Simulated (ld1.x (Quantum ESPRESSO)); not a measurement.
# Sr: pseudopotential generation

System: strontium (Sr, Z = 38), core [Kr], reference valence 4d0 5s2 5p0, valence charge 2.
Method: PAW potential, PBE, fully relativistic, made with ld1.x (Quantum ESPRESSO) 7.5.

### The input
```
 &input
   title='Sr', zed=38., rel=2, dft='PBE', iswitch=3,
   config='[Kr] 4d0 5s2 5p0', rel_dist='average',
   nld=5, rlderiv=4.40, eminld=-2.0, emaxld=5.0, deld=0.02
 /
 &inputp
   pseudotype=3, lpaw=.true., tm=.true., lloc=-2, rcloc=4.00,
   nlcc=.true., new_core_ps=.true., rcore=2.20,
   which_augfun='BESSEL', rmatch_augfun=2.45,
   file_pseudopw='Sr.UPF', file_wfcaegen='ae.wfc', file_wfcncgen='nc.wfc', file_beta='beta', file_chi='chi', file_wfcusgen='us.wfc'
 /
6
5S  1  0   2.00   0.00  2.95  3.15  0.0
5S  1  0   0.00   2.60  2.95  3.15  0.0
5P  2  1   0.00   0.00  3.80  4.05  0.0
5P  2  1   0.00   1.05  3.80  4.05  0.0
4D  3  2   0.00   0.00  2.80  3.70  0.0
4D  3  2   0.00   1.50  2.80  3.70  0.0
 &test
   configts(1)='4d0 5s2 5p0'
 /
```

Hardware: 1 CPU thread, shared host.

Launched with:
```bash
ld1.x < Sr.in > Sr.out
```

### Output
```
     Program LD1 v.7.5
     --------------------------- All-electron run ----------------------------

     Sr
     dirac relativistic calculation

     atomic number is 38.00
     dft =PBE   lsd =0 sic =0 latt =0  beta=0.20 tr2=1.0E-14
     Exchange-correlation= PBE
                           (   1   4   3   4   0   0   0)
     mesh =1221 r(mesh) = 100.72700 a.u. xmin = -7.00 dx = 0.01250
     1 Ry =  13.60569312 eV, c = 137.03599908

     n l j   nl                  e(Ry)          e(Ha)          e(eV)
     Spin orbit split results
     1 0 0.5 1S 1( 2.00)     -1170.9053      -585.4527    -15930.9787
     2 0 0.5 2S 1( 2.00)      -158.5221       -79.2611     -2156.8031
     2 1 0.5 2P 1( 2.00)      -144.2600       -72.1300     -1962.7570
     2 1 1.5 2P 1( 4.00)      -139.2321       -69.6160     -1894.3488
     3 0 0.5 3S 1( 2.00)       -24.5200       -12.2600      -333.6119
     3 1 0.5 3P 1( 2.00)       -19.3413        -9.6707      -263.1518
     3 1 1.5 3P 1( 4.00)       -18.5705        -9.2853      -252.6648
     4 0 0.5 4S 1( 2.00)        -3.0049        -1.5024       -40.8834
     4 1 0.5 4P 1( 2.00)        -1.7348        -0.8674       -23.6030
     4 1 1.5 4P 1( 4.00)        -1.6495        -0.8248       -22.4430
     3 2 1.5 3D 1( 4.00)        -9.4841        -4.7420      -129.0373
     3 2 2.5 3D 1( 6.00)        -9.3496        -4.6748      -127.2073
     4 2 1.5 4D 1( 0.00)        -0.0963        -0.0481        -1.3100
     4 2 2.5 4D 1( 0.00)        -0.0929        -0.0464        -1.2638
     5 0 0.5 5S 1( 2.00)        -0.2591        -0.1296        -3.5257
     5 1 0.5 5P 1( 0.00)        -0.0975        -0.0488        -1.3266
     5 1 1.5 5P 1( 0.00)        -0.0929        -0.0465        -1.2645
     Averaged results
     1 0     1S 1( 2.00)     -1170.9053      -585.4527    -15930.9787
     2 0     2S 1( 2.00)      -158.5221       -79.2611     -2156.8031
     2 1     2P 1( 6.00)      -140.9080       -70.4540     -1917.1515
     3 0     3S 1( 2.00)       -24.5200       -12.2600      -333.6119
     3 1     3P 1( 6.00)       -18.8274        -9.4137      -256.1605
     4 0     4S 1( 2.00)        -3.0049        -1.5024       -40.8834
     4 1     4P 1( 6.00)        -1.6779        -0.8390       -22.8297
     3 2     3D 1(10.00)        -9.4034        -4.7017      -127.9393
     4 2     4D 1( 0.00)        -0.0942        -0.0471        -1.2823
     5 0     5S 1( 2.00)        -0.2591        -0.1296        -3.5257
     5 1     5P 1( 0.00)        -0.0945        -0.0472        -1.2852

     final scf error:  5.0E-15 reached in  31 iterations

     Etot =   -6359.600133 Ry,   -3179.800067 Ha,  -86526.767798 eV

     Ekin =    6551.007405 Ry,    3275.503703 Ha,   89130.996404 eV
     Encl =  -15346.648965 Ry,   -7673.324482 Ha, -208801.796283 eV
     Eh   =    2646.196618 Ry,    1323.098309 Ha,   36003.339122 eV
     Exc  =    -210.155191 Ry,    -105.077596 Ha,   -2859.307041 eV

     normalization and overlap integrals

     s(1S/1S) =  1.000000  <r> =   0.0392  <r2> =    0.0021  r(max) =   0.0257
     s(2S/2S) =  1.000000  <r> =   0.1722  <r2> =    0.0350  r(max) =   0.1459
     s(2P/2P) =  1.000000  <r> =   0.1475  <r2> =    0.0267  r(max) =   0.1136
     s(2P/2P) =  1.000000  <r> =   0.1517  <r2> =    0.0281  r(max) =   0.1165
     s(3S/3S) =  1.000000  <r> =   0.4919  <r2> =    0.2779  r(max) =   0.4382
     s(3P/3P) =  1.000000  <r> =   0.4913  <r2> =    0.2821  r(max) =   0.4274
     s(3P/3P) =  1.000000  <r> =   0.5018  <r2> =    0.2940  r(max) =   0.4328
     s(4S/4S) =  1.000000  <r> =   1.3572  <r2> =    2.0943  r(max) =   1.1911
     s(4P/4P) =  1.000000  <r> =   1.5448  <r2> =    2.7526  r(max) =   1.3164
     s(4P/4P) =  1.000000  <r> =   1.5788  <r2> =    2.8760  r(max) =   1.3330
     s(3D/3D) =  1.000000  <r> =   0.4962  <r2> =    0.3003  r(max) =   0.3772
     s(3D/3D) =  1.000000  <r> =   0.4998  <r2> =    0.3046  r(max) =   0.3772
     s(4D/4D) =  1.000000  <r> =   3.5054  <r2> =   16.0240  r(max) =   2.0905
     s(4D/4D) =  1.000000  <r> =   3.5575  <r2> =   16.5060  r(max) =   2.1168
     s(5S/5S) =  1.000000  <r> =   4.3334  <r2> =   21.4086  r(max) =   3.7151
     s(5P/5P) =  1.000000  <r> =   5.8454  <r2> =   39.4214  r(max) =   4.7703
     s(5P/5P) =  1.000000  <r> =   5.9594  <r2> =   40.9668  r(max) =   4.8911

     ------------------------ End of All-electron run ------------------------

     --------------------- Generating PAW atomic setup --------------------

      Generating local potential from pseudized AE potential:
      Matching radius rcloc =   4.0000
      Enforcing V''(0)=0 (lloc=-2)

      Local pseudo, rcloc= 4.004 Estimated cut-off energy=     1.77 Ry

      Computing core charge for nlcc:

       r > 2.23 : true rho core
      Core charge pseudized with two Bessel functions
      Integrated core pseudo-charge :   9.60

     Fully relativistic calculation: |psi|^2

     Wfc 5S LC norm =  0.99998088 SC norm =  0.00001813 missing  0.00000099
     Speed at rcutus      0.348 a.u.,  v/c =  0.002537,  (v/c)^2 =  0.00000644

     Wfc 5P LC norm =  0.99998963 SC norm =  0.00001028 missing  0.00000009
     Speed at rcutus      0.267 a.u.,  v/c =  0.001949,  (v/c)^2 =  0.00000380

     Wfc 5P LC norm =  0.99998996 SC norm =  0.00000832 missing  0.00000172
     Speed at rcutus      0.262 a.u.,  v/c =  0.001915,  (v/c)^2 =  0.00000367

     Wfc 4D LC norm =  0.99996444 SC norm =  0.00003555 missing  0.00000002
     Speed at rcutus      0.287 a.u.,  v/c =  0.002097,  (v/c)^2 =  0.00000440

     Wfc 4D LC norm =  0.99996539 SC norm =  0.00003317 missing  0.00000144
     Speed at rcutus      0.289 a.u.,  v/c =  0.002111,  (v/c)^2 =  0.00000446
      Wfc-us  5S rcutus= 3.119  Estimated cut-off energy=    12.39 Ry
      Wfc-us  5S rcutus= 3.119  Estimated cut-off energy=     9.24 Ry
      Wfc-us  5P rcutus= 4.004  Estimated cut-off energy=     4.48 Ry
      Wfc-us  5P rcutus= 4.004  Estimated cut-off energy=     4.46 Ry
      Wfc-us  5P rcutus= 4.004  Estimated cut-off energy=     7.06 Ry
      Wfc-us  5P rcutus= 4.004  Estimated cut-off energy=     6.90 Ry
      Wfc-us  4D rcutus= 3.715  Estimated cut-off energy=     8.24 Ry
      Wfc-us  4D rcutus= 3.715  Estimated cut-off energy=     8.23 Ry
      Wfc-us  4D rcutus= 3.715  Estimated cut-off energy=     8.25 Ry
      Wfc-us  4D rcutus= 3.715  Estimated cut-off energy=     8.23 Ry

     Required augmentation: BESSEL   radius:    2.450000
     Suggested rho cutoff for augmentation:  16.41 Ry

 %%%%%%%%%%%%%%%%%%%%%%%%%%%%%%%%%%%%%%%%%%%%%%%%%%%%%%%%%%%%%%%%%%%%%%%%%%%%%%
     Error in routine new_paw_hamiltonian (1):
     negative rho
 %%%%%%%%%%%%%%%%%%%%%%%%%%%%%%%%%%%%%%%%%%%%%%%%%%%%%%%%%%%%%%%%%%%%%%%%%%%%%%

     stopping ...
```

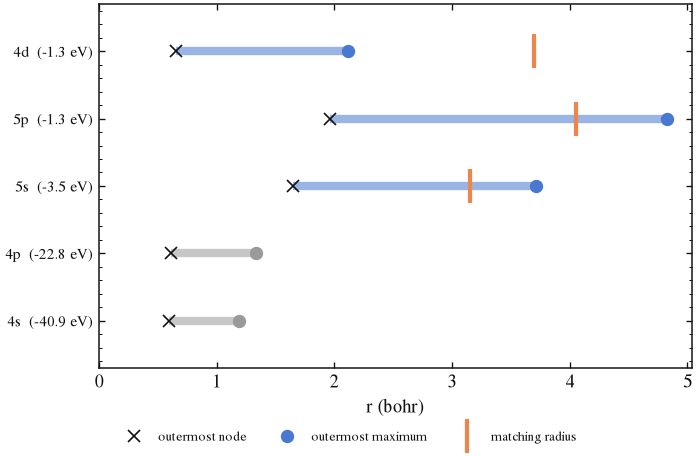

*Outer shells of the all-electron reference atom: each bar runs from the outermost node (or the nucleus) to the outermost maximum of u(r); the tick is the radius chosen for the pseudo-wave. Shells without a tick have no pseudo-wave of their own. Levels, nodes and maxima are from ld1.x, scalar-relativistic.*

- Radii against the shells: 5s: 3.15 bohr, between node and maximum; 5p: 4.05 bohr, between node and maximum; 4d: 3.70 bohr, outside the maximum.

### Outcome

| quantity | value |
| --- | --- |
| outcome | ended with an error |

### What went wrong

The generator stopped with the message “new_paw_hamiltonian: negative rho”. In words: the spherical valence density built from the smooth waves and the augmentation charge turned negative at some radius.

Cost: the calculation behind this lasted 0.17 s of wall time on one thread (processor not recorded).
